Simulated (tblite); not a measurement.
**C₃H₈FN₂Si: geometry relaxation**

C₃H₈FN₂Si, multiplicity 2, computed with GFN2-xTB geometry optimisation, gas phase (tblite 0.8.0).

It belongs to a series of runs on one base structure; here: H removed from N.

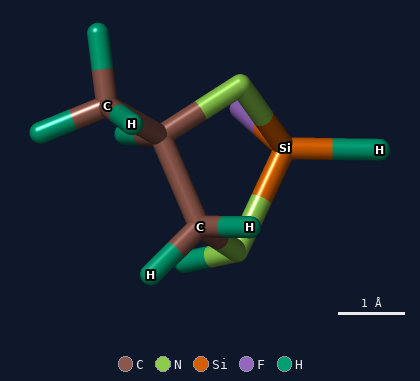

**Figure 1.** The starting structure (stick view, seen at a tilt).

**Key numbers**

```tsv
quantity	value
outcome	converged
total energy	−621.6085 eV
hardware	1 CPU thread, shared host
peak memory	0.18 GiB
```

**The input**
```
{"job": {"kind": "relax", "xc": "GFN2-xTB", "basis": "xTB"}, "charge": 0, "multiplicity": 2}
C     -1.849300    -0.714700     0.375000
C     -0.599900    -0.011600    -0.020000
C      0.638200    -0.904600    -0.004500
N      1.710900    -0.120200    -0.625000
Si     1.358800     1.474600     0.134600
F      0.961200     2.621000    -1.029700
N     -0.186500     1.025800     0.931700
H     -2.258000    -1.234700    -0.519000
H     -2.631200     0.043800     0.638200
H     -1.734400    -1.461700     1.196200
H     -0.683000     0.478200    -0.994300
H      0.921900    -1.206000     1.030200
H      0.496600    -1.832400    -0.564700
H      1.467700    -0.055600    -1.638100
H      2.382600     1.906200     1.067500
```

The first line tells a small driver script what to run in tblite; the rest is the geometry in Å.

Command:
```bash
OMP_NUM_THREADS=1 python <driver script> task.json out
```

**Log**
```
step      E/eV     max force
  0    -620.47114    2.339
  1    -620.74745    1.134
  2    -620.86676    0.746
  3    -620.90432    0.590
  4    -620.95907    0.581
  5    -620.99736    0.488
  6    -621.04697    0.519
  7    -621.08360    0.466
  8    -621.12342    0.446
  9    -621.15691    0.530
 10    -621.19280    0.483
 11    -621.22717    0.523
 12    -621.25571    0.448
 13    -621.28153    0.402
 14    -621.30660    0.407
 15    -621.32736    0.462
 16    -621.34587    0.440
 17    -621.36124    0.468
 18    -621.37732    0.433
 19    -621.39676    0.411
 20    -621.42564    0.428
 21    -621.44532    0.394
 22    -621.47647    0.445
 23    -621.50445    0.349
 24    -621.52546    0.356
 25    -621.53488    0.222
 26    -621.53356    0.766
 27    -621.54500    0.199
 28    -621.54941    0.164
 29    -621.55687    0.121
 30    -621.55815    0.112
 31    -621.56241    0.106
 32    -621.56505    0.120
 33    -621.56749    0.142
 34    -621.56935    0.138
 35    -621.57132    0.198
 36    -621.57400    0.177
 37    -621.57695    0.138
 38    -621.57911    0.109
 39    -621.58189    0.127
 40    -621.58452    0.146
 41    -621.58547    0.463
 42    -621.58740    0.234
 43    -621.58950    0.082
 44    -621.59054    0.108
 45    -621.59324    0.125
 46    -621.59451    0.112
 47    -621.59731    0.114
 48    -621.59948    0.122
 49    -621.60128    0.079
 50    -621.60229    0.090
 51    -621.60300    0.065
 52    -621.60381    0.079
 53    -621.60479    0.080
 54    -621.60569    0.076
 55    -621.60634    0.057
 56    -621.60673    0.041
 57    -621.60700    0.036
 58    -621.60724    0.040
 59    -621.60742    0.030
 60    -621.60755    0.025
 61    -621.60764    0.020
 62    -621.60773    0.023
 63    -621.60783    0.024
 64    -621.60793    0.022
 65    -621.60803    0.020
 66    -621.60812    0.018
 67    -621.60817    0.019
 68    -621.60822    0.018
 69    -621.60829    0.019
 70    -621.60837    0.022
 71    -621.60843    0.016
 72    -621.60846    0.011
 73    -621.60848    0.012
 74    -621.60851    0.013
 75    -621.60853    0.011
 76    -621.60854    0.004
```

**Trajectory as extended XYZ (Å, eV, eV/Å), 15 of the 77 frames kept, from step=0 to step=76**
```
15
Properties=species:S:1:pos:R:3:forces:R:3 step=0 energy=-620.47114
C    -1.8493   -0.7147    0.3750   -1.8940  -0.3600  -0.1350
C    -0.5999   -0.0116   -0.0200    0.2580   1.0370   2.0540
C     0.6382   -0.9046   -0.0045    1.2160  -0.8210  -0.6740
N     1.7109   -0.1202   -0.6250   -1.1710   0.9390  -0.1140
Si    1.3588    1.4746    0.1346   -0.8030   0.4290   0.4110
F     0.9612    2.6210   -1.0297    0.5570  -0.9100   0.8420
N    -0.1865    1.0258    0.9317    1.0340  -0.3200  -2.0730
H    -2.2580   -1.2347   -0.5190    0.2740   0.0400   0.5650
H    -2.6312    0.0438    0.6382    0.6960  -0.6860   0.1130
H    -1.7344   -1.4617    1.1962    0.0220   0.8290  -0.6030
H    -0.6830    0.4782   -0.9943   -0.2580  -0.4080  -0.1650
H     0.9219   -1.2060    1.0302   -0.2160   0.5090  -0.6300
H     0.4966   -1.8324   -0.5647   -0.1680  -0.0090  -0.1150
H     1.4677   -0.0556   -1.6381    0.6320  -0.2090   0.8990
H     2.3826    1.9062    1.0675   -0.1790  -0.0620  -0.3740
15
Properties=species:S:1:pos:R:3:forces:R:3 step=5 energy=-620.99736
C    -1.8961   -0.7064    0.3781   -0.3110  -0.1510   0.2160
C    -0.6105   -0.0123    0.0410    0.0470   0.0830   0.1890
C     0.6659   -0.9290   -0.0603   -0.2130   0.0760   0.0450
N     1.6484   -0.0441   -0.6027    0.2060  -0.3880  -0.1640
Si    1.3355    1.5024    0.1820   -0.2720  -0.1420   0.0470
F     1.0377    2.5732   -0.9841    0.2570   0.3380  -0.2400
N    -0.1828    1.0619    0.8458   -0.4640  -0.0690  -0.1210
H    -2.2469   -1.2538   -0.5001   -0.0310   0.0790   0.1730
H    -2.6427    0.0229    0.6823   -0.0170  -0.0530  -0.0190
H    -1.7459   -1.4106    1.1831   -0.0500  -0.1350   0.2790
H    -0.7234    0.3772   -0.9718   -0.1120  -0.0180  -0.3860
H     0.9269   -1.1644    0.9713    0.0690  -0.1810  -0.0390
H     0.4851   -1.8524   -0.6182    0.1310   0.2710  -0.1170
H     1.5584   -0.0664   -1.6082    0.4060   0.1580  -0.0900
H     2.3861    1.9097    1.0399    0.3530   0.1330   0.2270
15
Properties=species:S:1:pos:R:3:forces:R:3 step=11 energy=-621.22717
C    -1.9514   -0.7422    0.4754    0.2940   0.1710  -0.1760
C    -0.6817   -0.0291    0.0256    0.4510  -0.2380  -0.1140
C     0.6507   -0.9095   -0.1125   -0.1390   0.0180  -0.0880
N     1.6508   -0.0127   -0.5814    0.0300   0.1990   0.1070
Si    1.2955    1.5259    0.2141    0.1070   0.0590  -0.1390
F     1.2642    2.6269   -0.9729    0.0930   0.1920  -0.0600
N    -0.2979    1.1256    0.7130    0.0510   0.0930  -0.0190
H    -2.3000   -1.2831   -0.3981   -0.2220  -0.3230   0.1530
H    -2.6999   -0.0021    0.7381    0.0110   0.0090   0.1460
H    -1.7954   -1.4256    1.3094    0.0580   0.1700  -0.0890
H    -0.8316    0.2403   -1.0402   -0.1200   0.0060   0.1810
H     0.9427   -1.2288    0.8942   -0.2260  -0.0080  -0.0950
H     0.5013   -1.7757   -0.7453   -0.0260  -0.1320  -0.1750
H     1.8295   -0.0209   -1.5797   -0.0880  -0.1080   0.2980
H     2.4189    1.9192    1.0384   -0.2740  -0.1090   0.0700
15
Properties=species:S:1:pos:R:3:forces:R:3 step=16 energy=-621.34587
C    -1.9415   -0.7530    0.5113   -0.0870  -0.0670   0.1300
C    -0.6749   -0.0637   -0.0138   -0.4110   0.1400  -0.0690
C     0.6334   -0.9055   -0.1742    0.0140  -0.0400  -0.0100
N     1.6568    0.0235   -0.5330    0.0210  -0.0260  -0.0950
Si    1.2739    1.5824    0.1702    0.0420  -0.0490   0.0190
F     1.4500    2.7249   -0.9731   -0.0960  -0.1040   0.0990
N    -0.3400    1.1679    0.5793    0.0130   0.0020  -0.0230
H    -2.3921   -1.3832   -0.2576    0.2070   0.0600  -0.0420
H    -2.6894   -0.0168    0.7961    0.1560   0.1860  -0.0480
H    -1.7873   -1.3849    1.3788    0.3610   0.0360   0.1390
H    -0.9321    0.1814   -1.0566    0.0360   0.0510  -0.1640
H     0.8756   -1.3017    0.8167   -0.0670  -0.0680   0.0010
H     0.5147   -1.7302   -0.8746    0.0380   0.0110  -0.0760
H     1.9975   -0.0255   -1.4779    0.0090  -0.1620   0.0010
H     2.3509    1.8922    1.0865   -0.2360   0.0300   0.1380
15
Properties=species:S:1:pos:R:3:forces:R:3 step=22 energy=-621.47647
C    -1.8995   -0.7417    0.5724    0.1370   0.0630  -0.1030
C    -0.7117   -0.0505   -0.1037   -0.0820   0.0840  -0.0110
C     0.5879   -0.9099   -0.2489    0.1230  -0.0080  -0.0720
N     1.6492    0.0150   -0.5181    0.0590  -0.2760  -0.3020
Si    1.2535    1.5782    0.1465   -0.1180  -0.0400  -0.0190
F     1.5237    2.7571   -0.9293   -0.0250  -0.0880  -0.0100
N    -0.3818    1.1975    0.4607   -0.0600  -0.2100  -0.1540
H    -2.3664   -1.4525   -0.1247    0.1260   0.2550   0.3420
H    -2.6059    0.0476    0.8448    0.0440  -0.3590   0.0240
H    -1.5710   -1.2792    1.4706   -0.1660   0.2440  -0.2440
H    -1.0082    0.1742   -1.1470   -0.0160  -0.0720   0.0880
H     0.7419   -1.3850    0.7327    0.0640   0.0780  -0.1740
H     0.5326   -1.6912   -1.0156   -0.1560   0.1400   0.1410
H     2.1191   -0.1398   -1.4003   -0.0030   0.1290   0.2940
H     2.1323    1.8883    1.2382    0.0740   0.0600   0.2000
15
Properties=species:S:1:pos:R:3:forces:R:3 step=27 energy=-621.54500
C    -1.8452   -0.7144    0.6306   -0.0330  -0.0030   0.0450
C    -0.7439   -0.0507   -0.1912    0.0960  -0.0040  -0.0170
C     0.5630   -0.9012   -0.3521   -0.1160   0.0150  -0.0130
N     1.6346    0.0228   -0.5355   -0.0880   0.0240   0.0950
Si    1.2251    1.5725    0.1482    0.0880  -0.0150   0.0090
F     1.6589    2.7503   -0.8690   -0.0130  -0.0390  -0.0330
N    -0.4364    1.2282    0.2824    0.0580   0.0360   0.0360
H    -2.3461   -1.4924    0.0691   -0.0050  -0.1470  -0.1050
H    -2.5748    0.0294    0.9213   -0.1040   0.1660  -0.0350
H    -1.4417   -1.1430    1.5409    0.1200  -0.0230   0.0720
H    -1.1222    0.0867   -1.2165   -0.0630   0.0110  -0.0370
H     0.6624   -1.4457    0.5956    0.1920  -0.0070  -0.0150
H     0.5041   -1.6298   -1.1610   -0.0630  -0.0020  -0.0530
H     2.3072   -0.1933   -1.2505   -0.0160   0.0460   0.1160
H     1.9506    1.8887    1.3659   -0.0540  -0.0580  -0.0670
15
Properties=species:S:1:pos:R:3:forces:R:3 step=33 energy=-621.56749
C    -1.8182   -0.6938    0.6675    0.0000  -0.0810   0.0050
C    -0.7603   -0.0526   -0.2346   -0.0470   0.0000   0.0450
C     0.5351   -0.9029   -0.4102    0.0160   0.0510  -0.0070
N     1.6062    0.0319   -0.5371    0.0770   0.0400  -0.1100
Si    1.2057    1.5710    0.1483    0.0510   0.0510  -0.0230
F     1.7321    2.7278   -0.8514   -0.0390  -0.0560   0.0550
N    -0.4631    1.2456    0.1930    0.0170   0.0280   0.0170
H    -2.2997   -1.5336    0.1744    0.0140  -0.0220  -0.0280
H    -2.5675    0.0479    0.9298    0.0310  -0.0160  -0.0290
H    -1.3415   -1.0487    1.5766   -0.0470   0.0490   0.0820
H    -1.2111    0.0515   -1.2382    0.0540   0.0040   0.0410
H     0.6815   -1.4997    0.5029   -0.1040  -0.0300  -0.0840
H     0.4609   -1.5820   -1.2639    0.0590   0.0210   0.0120
H     2.3989   -0.2204   -1.1019   -0.0840  -0.0390   0.1070
H     1.8367    1.8659    1.4230    0.0040   0.0000  -0.0820
15
Properties=species:S:1:pos:R:3:forces:R:3 step=38 energy=-621.57911
C    -1.8001   -0.6971    0.6888    0.0130   0.0530   0.0140
C    -0.7670   -0.0526   -0.2413   -0.0030   0.0050  -0.0320
C     0.5252   -0.8914   -0.4438    0.0000  -0.0670  -0.0260
N     1.5930    0.0460   -0.5530    0.0620  -0.0560  -0.0420
Si    1.1924    1.5759    0.1414    0.0100  -0.0050  -0.0210
F     1.7654    2.7189   -0.8407   -0.0300   0.0420  -0.0080
N    -0.4784    1.2576    0.1592    0.0310  -0.0500   0.0500
H    -2.2670   -1.5639    0.2246    0.0860   0.0320   0.0550
H    -2.5568    0.0466    0.9176   -0.0750  -0.0360   0.0000
H    -1.3159   -0.9878    1.6186   -0.0530  -0.0210  -0.0260
H    -1.2427    0.0404   -1.2314   -0.0220   0.0030  -0.0350
H     0.6582   -1.5413    0.4327   -0.0010   0.0310   0.0520
H     0.4607   -1.5433   -1.3185   -0.0140   0.0180  -0.0960
H     2.4380   -0.2554   -1.0060   -0.0640  -0.0030   0.0880
H     1.7906    1.8553    1.4298    0.0590   0.0540   0.0290
15
Properties=species:S:1:pos:R:3:forces:R:3 step=43 energy=-621.58950
C    -1.7822   -0.6866    0.7115    0.0060  -0.0230   0.0010
C    -0.7746   -0.0515   -0.2548   -0.0030  -0.0120  -0.0110
C     0.5112   -0.8907   -0.4882    0.0150   0.0010   0.0070
N     1.5805    0.0493   -0.5719   -0.0010   0.0060   0.0470
Si    1.1887    1.5738    0.1360    0.0450   0.0110   0.0650
F     1.7859    2.7126   -0.8368   -0.0470   0.0290   0.0070
N    -0.4825    1.2583    0.1393    0.0240  -0.0080  -0.0080
H    -2.2053   -1.5925    0.2863    0.0110  -0.0220   0.0160
H    -2.5719    0.0330    0.9008   -0.0600  -0.0240  -0.0020
H    -1.3000   -0.9204    1.6581    0.0180   0.0240  -0.0490
H    -1.2840    0.0273   -1.2296   -0.0340   0.0470  -0.0110
H     0.6501   -1.5728    0.3629   -0.0320  -0.0020   0.0040
H     0.4454   -1.4982   -1.3972   -0.0250  -0.0040  -0.0010
H     2.4716   -0.2915   -0.8782    0.0500  -0.0630  -0.0160
H     1.7626    1.8579    1.4398    0.0340   0.0410  -0.0510
15
Properties=species:S:1:pos:R:3:forces:R:3 step=49 energy=-621.60128
C    -1.7832   -0.6919    0.7051    0.0250   0.0040  -0.0210
C    -0.7782   -0.0411   -0.2541    0.0090   0.0420  -0.0010
C     0.4960   -0.8877   -0.5029    0.0390  -0.0370   0.0100
N     1.5886    0.0330   -0.5623    0.0030  -0.0070   0.0530
Si    1.2124    1.5667    0.1408   -0.0130   0.0410  -0.0400
F     1.7248    2.7393   -0.8440   -0.0220  -0.0620  -0.0110
N    -0.4593    1.2513    0.1720   -0.0180   0.0560   0.0040
H    -2.1475   -1.6329    0.3030   -0.0090  -0.0080  -0.0220
H    -2.6141   -0.0098    0.8606   -0.0030  -0.0430  -0.0070
H    -1.2993   -0.8714    1.6593    0.0010  -0.0050   0.0790
H    -1.3037    0.0777   -1.2163    0.0230   0.0060  -0.0420
H     0.6201   -1.5905    0.3333   -0.0240  -0.0100   0.0040
H     0.4336   -1.4747   -1.4249   -0.0580  -0.0110  -0.0280
H     2.4808   -0.3613   -0.8014    0.0050   0.0550  -0.0010
H     1.8247    1.9012    1.4099    0.0410  -0.0220   0.0240
15
Properties=species:S:1:pos:R:3:forces:R:3 step=54 energy=-621.60569
C    -1.7904   -0.7004    0.6966   -0.0170  -0.0080   0.0150
C    -0.7735   -0.0319   -0.2389   -0.0170  -0.0310   0.0170
C     0.4983   -0.8882   -0.4902   -0.0640   0.0400   0.0060
N     1.5895    0.0315   -0.5451   -0.0240   0.0060   0.0200
Si    1.2160    1.5741    0.1430    0.0140  -0.0250   0.0190
F     1.6956    2.7375   -0.8652    0.0050   0.0060  -0.0590
N    -0.4549    1.2578    0.1994    0.0090  -0.0310   0.0080
H    -2.1402   -1.6392    0.2730    0.0480   0.0030   0.0180
H    -2.6388   -0.0370    0.8385    0.0220   0.0080  -0.0030
H    -1.3323   -0.8844    1.6667   -0.0170   0.0070  -0.0620
H    -1.2845    0.0980   -1.2095    0.0240   0.0040   0.0110
H     0.6185   -1.5916    0.3464   -0.0220  -0.0060  -0.0140
H     0.4192   -1.4748   -1.4142    0.0090   0.0370   0.0360
H     2.4800   -0.3513   -0.8027    0.0480   0.0140  -0.0200
H     1.8931    1.9080    1.3805   -0.0180  -0.0230   0.0090
15
Properties=species:S:1:pos:R:3:forces:R:3 step=60 energy=-621.60755
C    -1.7937   -0.7033    0.6911   -0.0010  -0.0040   0.0090
C    -0.7726   -0.0273   -0.2307    0.0050   0.0060   0.0020
C     0.4942   -0.8854   -0.4829    0.0070   0.0080  -0.0160
N     1.5902    0.0286   -0.5350    0.0070   0.0010   0.0160
Si    1.2204    1.5753    0.1428   -0.0070  -0.0040   0.0080
F     1.6764    2.7313   -0.8874    0.0090  -0.0140  -0.0100
N    -0.4492    1.2564    0.2210   -0.0030   0.0010   0.0070
H    -2.1224   -1.6479    0.2654   -0.0080   0.0040  -0.0030
H    -2.6467   -0.0455    0.8248   -0.0130  -0.0130  -0.0050
H    -1.3428   -0.8843    1.6633    0.0010   0.0120   0.0020
H    -1.2725    0.1148   -1.2055    0.0020   0.0050   0.0180
H     0.6071   -1.5960    0.3480    0.0050   0.0050   0.0080
H     0.4127   -1.4654   -1.4084    0.0080  -0.0070  -0.0230
H     2.4816   -0.3484   -0.8002   -0.0020  -0.0090  -0.0160
H     1.9130    1.9051    1.3718   -0.0100   0.0100   0.0030
15
Properties=species:S:1:pos:R:3:forces:R:3 step=65 energy=-621.60803
C    -1.7947   -0.7043    0.6908    0.0000   0.0030  -0.0080
C    -0.7720   -0.0250   -0.2273   -0.0010  -0.0080  -0.0010
C     0.4946   -0.8835   -0.4844    0.0020  -0.0160   0.0120
N     1.5935    0.0268   -0.5290   -0.0160   0.0010   0.0020
Si    1.2208    1.5745    0.1445    0.0130   0.0080  -0.0030
F     1.6755    2.7216   -0.8969    0.0110  -0.0030   0.0020
N    -0.4481    1.2561    0.2305    0.0080  -0.0050  -0.0010
H    -2.1183   -1.6503    0.2646    0.0060  -0.0050   0.0030
H    -2.6535   -0.0526    0.8198    0.0040  -0.0010  -0.0020
H    -1.3449   -0.8792    1.6642   -0.0090  -0.0040   0.0150
H    -1.2712    0.1217   -1.2005   -0.0090   0.0080  -0.0150
H     0.6040   -1.5950    0.3469    0.0030  -0.0070  -0.0140
H     0.4153   -1.4613   -1.4127   -0.0010   0.0100   0.0110
H     2.4822   -0.3503   -0.8042   -0.0100   0.0050  -0.0070
H     1.9124    1.9088    1.3719    0.0000   0.0160   0.0070
15
Properties=species:S:1:pos:R:3:forces:R:3 step=71 energy=-621.60843
C    -1.7966   -0.7060    0.6908    0.0050  -0.0020   0.0050
C    -0.7720   -0.0247   -0.2242   -0.0020  -0.0030   0.0060
C     0.4944   -0.8839   -0.4835   -0.0090   0.0060  -0.0030
N     1.5929    0.0267   -0.5246    0.0060  -0.0060   0.0050
Si    1.2234    1.5762    0.1463   -0.0050  -0.0100   0.0000
F     1.6838    2.7132   -0.9039    0.0050   0.0070   0.0040
N    -0.4450    1.2546    0.2375   -0.0030   0.0010  -0.0010
H    -2.1126   -1.6551    0.2651    0.0010   0.0020  -0.0010
H    -2.6592   -0.0584    0.8138   -0.0010   0.0000  -0.0110
H    -1.3553   -0.8778    1.6691    0.0080   0.0030  -0.0080
H    -1.2714    0.1273   -1.1977    0.0100  -0.0050   0.0120
H     0.6043   -1.6009    0.3424   -0.0030  -0.0020   0.0030
H     0.4167   -1.4556   -1.4152   -0.0120  -0.0020  -0.0020
H     2.4788   -0.3485   -0.8102    0.0030   0.0050  -0.0040
H     1.9133    1.9210    1.3723   -0.0040   0.0050  -0.0050
15
Properties=species:S:1:pos:R:3:forces:R:3 step=76 energy=-621.60854
C    -1.7957   -0.7061    0.6914   -0.0020   0.0000  -0.0010
C    -0.7717   -0.0248   -0.2233    0.0010   0.0010  -0.0010
C     0.4936   -0.8844   -0.4839    0.0030  -0.0020   0.0010
N     1.5933    0.0250   -0.5223   -0.0020   0.0000   0.0030
Si    1.2234    1.5752    0.1467    0.0010   0.0030  -0.0020
F     1.6884    2.7112   -0.9032    0.0010   0.0020   0.0030
N    -0.4452    1.2549    0.2374    0.0010  -0.0010   0.0010
H    -2.1104   -1.6562    0.2670    0.0030   0.0010   0.0000
H    -2.6592   -0.0592    0.8113    0.0000  -0.0020   0.0020
H    -1.3531   -0.8753    1.6694   -0.0020   0.0020   0.0020
H    -1.2705    0.1271   -1.1965   -0.0010  -0.0020  -0.0030
H     0.6022   -1.6036    0.3404    0.0000   0.0010   0.0000
H     0.4133   -1.4543   -1.4166    0.0010   0.0020   0.0000
H     2.4789   -0.3472   -0.8131   -0.0020  -0.0020  -0.0020
H     1.9084    1.9257    1.3736   -0.0010  -0.0030  -0.0030
```

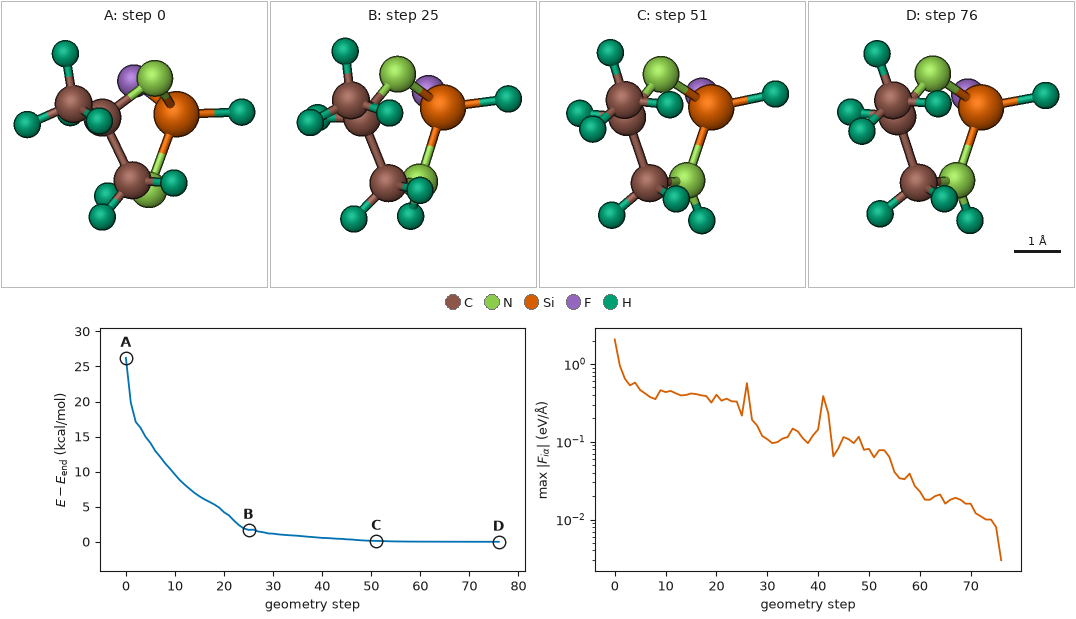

**Figure 2.** Frames of the relaxation (ball-and-stick view, seen at a tilt) above the curves, on which the letters mark them (steps are counted from 0).

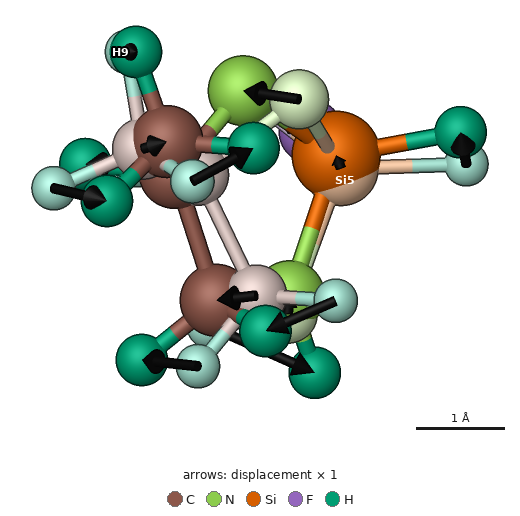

**Figure 3.** Start (faint) and end (solid) with the displacements as black arrows, at true length (ball-and-stick view, seen at a tilt). The two geometries are laid on each other by the best rigid fit. The largest move after the best rigid fit is that of H14, 1.33 Å. Largest moves by element: H 1.33 Å, N 0.77 Å, F 0.75 Å, C 0.51 Å, Si 0.16 Å. Among the contacts that change: Si5–N7 1.796 → 1.701 Å, N4–Si5 1.801 → 1.728 Å, C2–N7 1.467 → 1.399 Å, Si5–F6 1.682 → 1.615 Å. Among the angles that change: Si5–N4–H14 108.0° → 129.3°, C2–N7–Si5 97.5° → 112.6°, C3–N4–Si5 98.8° → 113.3°. The energy falls by 26.2 kcal/mol in 76 geometry steps. The largest force component goes from 2.1 to 0.003 eV/Å. (Atoms are counted from 1 in the order of the input.)

Timing: the GFN2-xTB geometry optimisation behind this (15 atoms in its input) took 0.4 s of wall time on one thread of Arm Neoverse V2. The machine was shared, so the time is rough.
